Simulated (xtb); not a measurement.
## Run report: C3H10Si2, calculation of the molecule and its ions

The run: calculation of the molecule and its ions of C3H10Si2, SMILES CC1C[SiH2][SiH2]1. Method and program: GFN2-xTB (xtb 6.7.1).

The geometry was optimised with GFN2-xTB.

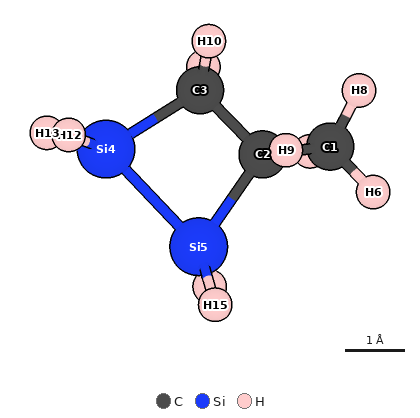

**Figure 1.** The structure (ball-and-stick view, seen at a tilt; atoms are numbered from 1 in the order of the input). Bond lengths as drawn: C–C 1.52 to 1.55 Å, C–H 1.09 to 1.10 Å, C–Si 1.92 to 1.94 Å, H–Si 1.47 Å and Si–Si 2.32 Å.

The input (geom.xyz):
```
15

C     -0.51821300    -1.81381800     0.39148800
C      0.22957500    -0.49209600     0.46657200
C      0.81789500    -0.04908500    -0.89836700
Si     0.47677700     1.84222800    -0.85478100
Si    -0.79436100     1.08164200     0.93507400
H     -0.90106400    -2.09574100     1.37113100
H     -1.36175900    -1.73801500    -0.29326200
H      0.13425300    -2.61322100     0.03829300
H      1.05323100    -0.61485200     1.17781600
H      1.85591900    -0.35645900    -1.02249600
H      0.26058300    -0.52195000    -1.70875200
H      1.68659700     2.63518000    -0.60211100
H     -0.10209500     2.35941700    -2.10092700
H     -2.23886100     0.87115000     0.77299900
H     -0.59848800     1.50560900     2.32732300
```

Hardware: 1 thread of Intel Xeon @ 2.70GHz, 189 GiB of memory available, shared host.

Launch command:
```bash
xtb geom.xyz --gfn 2 --acc 0.001 --vipea | tee out.txt
```

Output:
```
* xtb version 6.7.1
   ID    Z sym.   atoms
    1    6 C      1-3
    2   14 Si     4, 5
    3    1 H      6-15

           -------------------------------------------------
          |                Calculation Setup                |
           -------------------------------------------------

          program call               : xtb geom.xyz --gfn 2 --acc 0.001 --vipea
          coordinate file            : geom.xyz
          omp threads                :                     1

           -------------------------------------------------
          |                 G F N 2 - x T B                 |
           -------------------------------------------------

      * Hamiltonian:
        H0-scaling (s, p, d)           1.850000    2.230000    2.230000
        zeta-weighting                 0.500000
      * Dispersion:
        s8                             2.700000
        a1                             0.520000
        a2                             5.000000
        s9                             5.000000
      * Repulsion:
        kExp                           1.500000    1.000000
        rExp                           1.000000
      * Coulomb:
        alpha                          2.000000
        third order                    shell-resolved
        anisotropic                    true
        a3                             3.000000
        a5                             4.000000
        cn-shift                       1.200000
        cn-exp                         4.000000
        max-rad                        5.000000

          ...................................................
          :                      SETUP                      :
          :.................................................:
          :  # basis functions                  42          :
          :  # atomic orbitals                  40          :
          :  # shells                           22          :
          :  # electrons                        30          :
          :  max. iterations                   250          :
          :  Hamiltonian                  GFN2-xTB          :
          :  restarted?                      false          :
          :  GBSA solvation                  false          :
          :  PC potential                    false          :
          :  electronic temp.          300.0000000     K    :
          :  accuracy                    0.0010000          :
          :  -> integral cutoff          0.5500000E+02      :
          :  -> integral neglect         0.1000000E-10      :
          :  -> SCF convergence          0.1000000E-08 Eh   :
          :  -> wf. convergence          0.1000000E-06 e    :
          :  Broyden damping             0.4000000          :
          :  net charge                          0          :
          :  unpaired electrons                  0          :
          ...................................................

 iter      E             dE          RMSdq      gap      omega  full diag
   1    -15.0269179 -0.150269E+02  0.517E+00    4.21       0.0  T
   2    -15.1190944 -0.921765E-01  0.210E+00    3.78       1.0  T
   3    -15.1202976 -0.120325E-02  0.195E+00    3.87       1.0  T
   4    -15.1220523 -0.175464E-02  0.966E-01    3.86       1.0  T
   5    -15.1219666  0.857065E-04  0.525E-01    3.89       1.0  T
   6    -15.1221784 -0.211861E-03  0.126E-01    3.88       1.0  T
   7    -15.1221975 -0.190729E-04  0.576E-02    3.88       1.0  T
   8    -15.1221978 -0.328580E-06  0.206E-02    3.88       1.3  T
   9    -15.1221997 -0.187603E-05  0.760E-03    3.88       3.4  T
  10    -15.1221998 -0.589908E-07  0.413E-03    3.88       6.2  T
  11    -15.1221998 -0.141320E-07  0.137E-03    3.88      18.8  T
  12    -15.1221998 -0.742675E-09  0.437E-04    3.88      59.1  T
  13    -15.1221998 -0.879652E-10  0.109E-04    3.88     236.6  T
  14    -15.1221998 -0.139799E-11  0.459E-05    3.88     562.9  T
  15    -15.1221998 -0.252065E-11  0.230E-05    3.88    1122.1  T
  16    -15.1221998 -0.220091E-11  0.387E-06    3.88    6671.3  T
  17    -15.1221998 -0.532907E-14  0.125E-06    3.88   20617.3  T
  18    -15.1221998 -0.888178E-14  0.854E-07    3.88   30224.2  T
  19    -15.1221998  0.710543E-14  0.164E-07    3.88  100000.0  T

   *** convergence criteria satisfied after 19 iterations ***

         #    Occupation            Energy/Eh            Energy/eV
      -------------------------------------------------------------
         1        2.0000           -0.7596094             -20.6700
       ...           ...                  ...                  ...
         9        2.0000           -0.4463313             -12.1453
        10        2.0000           -0.4279667             -11.6456
        11        2.0000           -0.4251135             -11.5679
        12        2.0000           -0.4137607             -11.2590
        13        2.0000           -0.3971653             -10.8074
        14        2.0000           -0.3638007              -9.8995
        15        2.0000           -0.3504411              -9.5360 (HOMO)
        16                         -0.2078499              -5.6559 (LUMO)
        17                         -0.1978574              -5.3840
        18                         -0.1853354              -5.0432
        19                         -0.1429905              -3.8910
        20                         -0.1393076              -3.7908
       ...                                ...                  ...
        40                          1.0162680              27.6541
      -------------------------------------------------------------
                  HL-Gap            0.1425912 Eh            3.8801 eV
             Fermi-level           -0.2791455 Eh           -7.5959 eV

 SCC (total)                   0 d,  0 h,  0 min,  0.015 sec
 SCC setup                      ...        0 min,  0.000 sec (  0.698%)
 Dispersion                     ...        0 min,  0.000 sec (  0.443%)
 classical contributions        ...        0 min,  0.000 sec (  0.606%)
 integral evaluation            ...        0 min,  0.002 sec ( 11.358%)
 iterations                     ...        0 min,  0.009 sec ( 61.672%)
 molecular gradient             ...        0 min,  0.004 sec ( 24.172%)
 printout                       ...        0 min,  0.000 sec (  0.985%)

         :::::::::::::::::::::::::::::::::::::::::::::::::::::
         ::                     SUMMARY                     ::
         :::::::::::::::::::::::::::::::::::::::::::::::::::::
         :: total energy             -14.934029398296 Eh    ::
         :: gradient norm              0.000019811087 Eh/a0 ::
         :: HOMO-LUMO gap              3.880104818580 eV    ::
         ::.................................................::
         :: SCC energy               -15.122176739312 Eh    ::
         :: -> isotropic ES            0.022497869395 Eh    ::
         :: -> anisotropic ES          0.002977081026 Eh    ::
         :: -> anisotropic XC          0.007614811996 Eh    ::
         :: -> dispersion             -0.010600175129 Eh    ::
         :: repulsion energy           0.188147341016 Eh    ::
         :: add. restraining           0.000000000000 Eh    ::
         :: total charge              -0.000000000000 e     ::
         :::::::::::::::::::::::::::::::::::::::::::::::::::::

           -------------------------------------------------
          |        vertical delta SCC IP calculation        |
           -------------------------------------------------

 iter      E             dE          RMSdq      gap      omega  full diag
   1    -14.6391352 -0.146391E+02  0.380E+00    3.88       0.0  T
   2    -14.6693472 -0.302120E-01  0.259E+00    3.71       1.0  T
   3    -14.6598568  0.949041E-02  0.197E+00    3.90       1.0  T
   4    -14.6634769 -0.362016E-02  0.108E+00    3.70       1.0  T
   5    -14.6739459 -0.104689E-01  0.864E-01    3.78       1.0  T
   6    -14.6741345 -0.188624E-03  0.779E-01    3.78       1.0  T
   7    -14.6743184 -0.183866E-03  0.351E-01    3.78       1.0  T
   8    -14.6744476 -0.129275E-03  0.188E-01    3.79       1.0  T
   9    -14.6744699 -0.222723E-04  0.105E-01    3.79       1.0  T
  10    -14.6745039 -0.339761E-04  0.236E-02    3.79       1.1  T
  11    -14.6745045 -0.592555E-06  0.961E-03    3.79       2.7  T
  12    -14.6745049 -0.432599E-06  0.515E-03    3.79       5.0  T
  13    -14.6745050 -0.706644E-07  0.210E-03    3.79      12.3  T
  14    -14.6745050 -0.115733E-08  0.119E-03    3.79      21.6  T
  15    -14.6745050 -0.328878E-08  0.247E-04    3.79     104.4  T
  16    -14.6745050 -0.459366E-11  0.862E-05    3.79     299.6  T
  17    -14.6745050 -0.232294E-10  0.221E-05    3.79    1166.8  T
  18    -14.6745050 -0.371259E-12  0.155E-05    3.79    1668.1  T
  19    -14.6745050 -0.728306E-13  0.442E-06    3.79    5843.1  T
  20    -14.6745050 -0.905942E-13  0.126E-06    3.79   20519.5  T
  21    -14.6745050  0.355271E-14  0.318E-07    3.79   81108.1  T
  22    -14.6745050  0.284217E-13  0.875E-08    3.79  100000.0  T
     SCC iter.                  ...        0 min,  0.010 sec
     gradient                   ...        0 min,  0.004 sec
------------------------------------------------------------------------
empirical IP shift (eV):    4.8455
delta SCC IP (eV):    7.3369
------------------------------------------------------------------------
           -------------------------------------------------
          |        vertical delta SCC EA calculation        |
           -------------------------------------------------

 iter      E             dE          RMSdq      gap      omega  full diag
   1    -15.0716392 -0.150716E+02  0.528E+00    0.04       0.0  T
   2    -15.2013246 -0.129685E+00  0.559E+00    0.09       1.0  T
   3    -15.2186078 -0.172831E-01  0.561E+00    0.15       1.0  T
   4    -15.2097070  0.890075E-02  0.505E+00    0.20       1.0  T
   5    -15.2158618 -0.615480E-02  0.386E+00    0.39       1.0  T
   6    -15.2271096 -0.112478E-01  0.200E+00    0.75       1.0  T
   7    -15.2268165  0.293045E-03  0.151E+00    0.74       1.0  T
   8    -15.2270927 -0.276154E-03  0.854E-01    0.73       1.0  T
   9    -15.2271628 -0.701552E-04  0.493E-01    0.71       1.0  T
  10    -15.2275744 -0.411551E-03  0.139E-01    0.68       1.0  T
  11    -15.2275850 -0.105907E-04  0.900E-02    0.68       1.0  T
  12    -15.2275894 -0.445716E-05  0.365E-02    0.67       1.0  T
  13    -15.2275909 -0.146798E-05  0.208E-02    0.67       1.2  T
  14    -15.2275913 -0.375354E-06  0.161E-02    0.67       1.6  T
  15    -15.2275914 -0.916178E-07  0.508E-03    0.67       5.1  T
  16    -15.2275914 -0.212551E-07  0.209E-03    0.67      12.4  T
  17    -15.2275914 -0.175618E-08  0.330E-04    0.67      78.3  T
  18    -15.2275914 -0.280309E-10  0.874E-05    0.67     295.6  T
  19    -15.2275914 -0.143636E-10  0.684E-05    0.67     377.4  T
  20    -15.2275914 -0.737188E-12  0.366E-05    0.67     705.1  T
  21    -15.2275914 -0.103029E-12  0.410E-06    0.67    6301.3  T
  22    -15.2275914  0.000000E+00  0.106E-06    0.67   24318.3  T
  23    -15.2275914 -0.124345E-13  0.368E-07    0.67   70256.7  T
  24    -15.2275914 -0.106581E-13  0.117E-07    0.67  100000.0  T
     SCC iter.                  ...        0 min,  0.011 sec
     gradient                   ...        0 min,  0.004 sec
------------------------------------------------------------------------
empirical EA shift (eV):    4.8455
delta SCC EA (eV):   -1.9777
------------------------------------------------------------------------
           -------------------------------------------------
          |                Property Printout                |
           -------------------------------------------------

    * Orbital Energies and Occupations

         #    Occupation            Energy/Eh            Energy/eV
      -------------------------------------------------------------
         1        2.0000           -0.5283576             -14.3773
       ...           ...                  ...                  ...
         4        2.0000           -0.3931670             -10.6986
         5        2.0000           -0.3599281              -9.7941
         6        2.0000           -0.3324492              -9.0464
         7        2.0000           -0.3268306              -8.8935
         8        2.0000           -0.2995194              -8.1503
         9        2.0000           -0.2768918              -7.5346
        10        2.0000           -0.2578800              -7.0173
        11        2.0000           -0.2359259              -6.4199
        12        2.0000           -0.2303147              -6.2672
        13        2.0000           -0.2120999              -5.7715
        14        2.0000           -0.1749870              -4.7616
        15        2.0000           -0.1528914              -4.1604
        16        1.0000           -0.0032989              -0.0898 (HOMO)
        17        0.0000            0.0213564               0.5811 (LUMO)
        18                          0.0243378               0.6623
        19                          0.0670618               1.8248
        20                          0.0790072               2.1499
        21                          0.1028802               2.7995
        22                          0.1338825               3.6431
        23                          0.1449903               3.9454
        24                          0.1693878               4.6093
        25                          0.1860628               5.0630
        26                          0.2906696               7.9095
        27                          0.3075068               8.3677
       ...                                ...                  ...
        40                          1.2161234              33.0924
      -------------------------------------------------------------
                  HL-Gap            0.0246553 Eh            0.6709 eV
             Fermi-level           -0.0345433 Eh           -0.9400 eV

     #   Z          covCN         q      C6AA      α(0)
     1   6 C        3.755    -0.058    21.667     6.637
     2   6 C        3.817    -0.119    22.755     6.789
     3   6 C        3.772    -0.135    23.135     6.854
     4  14 Si       3.720     0.198   104.873    19.607
     5  14 Si       3.725     0.197   104.869    19.606
     6   1 H        0.925    -0.018     3.389     2.879
     7   1 H        0.925    -0.017     3.363     2.868
     8   1 H        0.924    -0.028     3.589     2.963
     9   1 H        0.924    -0.077     4.808     3.429
    10   1 H        0.925    -0.078     4.864     3.449
    11   1 H        0.924    -0.075     4.747     3.407
    12   1 H        0.917    -0.197    10.619     5.097
    13   1 H        0.917    -0.198    10.640     5.102
    14   1 H        0.917    -0.197    10.594     5.091
    15   1 H        0.917    -0.199    10.751     5.128

 Mol. C6AA /au·bohr⁶  :       3537.605936
 Mol. C8AA /au·bohr⁸  :     111906.382297
 Mol. α(0) /au        :         98.905002

Wiberg/Mayer (AO) data.
largest (>0.10) Wiberg bond orders for each atom

 ---------------------------------------------------------------------------
     #   Z sym  total        # sym  WBO       # sym  WBO       # sym  WBO
 ---------------------------------------------------------------------------
     1   6 C    3.987 --     2 C    1.022     7 H    0.992     6 H    0.990
                             8 H    0.984
     2   6 C    3.917 --     3 C    1.023     1 C    1.022     9 H    0.991
                             5 Si   0.810
     3   6 C    3.929 --     2 C    1.023    11 H    0.997    10 H    0.993
                             4 Si   0.837
     4  14 Si   3.625 --     5 Si   1.005    12 H    0.869    13 H    0.865
                             3 C    0.837
     5  14 Si   3.587 --     4 Si   1.005    14 H    0.869    15 H    0.864
                             2 C    0.810
     6   1 H    1.000 --     1 C    0.990
     7   1 H    1.000 --     1 C    0.992
     8   1 H    0.999 --     1 C    0.984
     9   1 H    0.994 --     2 C    0.991
    10   1 H    0.994 --     3 C    0.993
    11   1 H    0.994 --     3 C    0.997
    12   1 H    0.961 --     4 Si   0.869
    13   1 H    0.961 --     4 Si   0.865
    14   1 H    0.961 --     5 Si   0.869
    15   1 H    0.960 --     5 Si   0.864
 ---------------------------------------------------------------------------

Topologies differ in total number of bonds
Writing topology from bond orders to xtbtopo.mol

molecular dipole:
                 x           y           z       tot (Debye)
 q only:       -0.252      -0.864       0.140
   full:        0.251      -2.368      -0.060       6.054
molecular quadrupole (traceless):
                xx          xy          yy          xz          yz          zz
 q only:        2.201      -1.333      -2.061       4.019       2.245      -0.139
  q+dip:        5.488      -0.042      -7.680       6.728       2.598       2.192
   full:        5.187      -0.501      -6.538       7.576       3.235       1.351

           -------------------------------------------------
          | TOTAL ENERGY              -15.039421018110 Eh   |
          | GRADIENT NORM               0.039322925602 Eh/α |
          | HOMO-LUMO GAP               0.670904647829 eV   |
           -------------------------------------------------

------------------------------------------------------------------------
------------------------------------------------------------------------
 total:
 *  cpu-time:     0 d,  0 h,  0 min,  0.061 sec
 * ratio c/w:     0.954 speedup
 SCF:
 *  cpu-time:     0 d,  0 h,  0 min,  0.047 sec
 * ratio c/w:     0.978 speedup
```

Standard error:
```
normal termination of xtb
```

Summary:

- outcome: converged
- electrons treated: 30
- total energy: −14.934029 hartree
- dispersion energy: −0.010600 hartree
- basis functions: 42
- peak memory: 0.071 GiB
